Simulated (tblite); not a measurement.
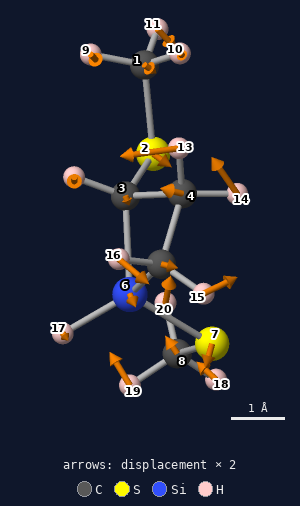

This is a relaxation of C$_{5}$H$_{12}$S$_{2}$Si. The starting structure is drawn; orange arrows show the displacements, magnified 2 times. The two geometries are superimposed by the best rigid fit.

Style: ball-and-stick. Shown from a free direction.

Method: GFN2-xTB geometry optimisation, gas phase in tblite 0.8.0. 

Question: Which element moves most?

Answer: Hydrogen: up to 0.59 Å, against 0.26 Å for carbon.

Question: What did the optimiser do to the structure, and how much energy did it gain?

Answer: The energy falls by 0.271 eV in 87 geometry steps. The largest move after the best rigid fit is that of an H atom, 0.59 Å. Largest moves by element: H 0.59 Å, C 0.26 Å, S 0.24 Å, Si 0.15 Å. Among the contacts that change: C–Si 1.887 → 1.925 Å, H–Si 1.484 → 1.462 Å, C–H 1.110 → 1.089 Å, C–S 1.793 → 1.814 Å. Among the angles between lasting bonds that change: S–C–H 112.6° → 106.1°, C–Si–H 116.5° → 121.9°, C–C–H 115.3° → 110.4°.

The GFN2-xTB geometry optimisation behind this (20 atoms in its input) needed 1.5 s (wall time) on one thread of Arm Neoverse N1, with a peak memory of 0.18 GiB. The host was shared, so the time is rough.
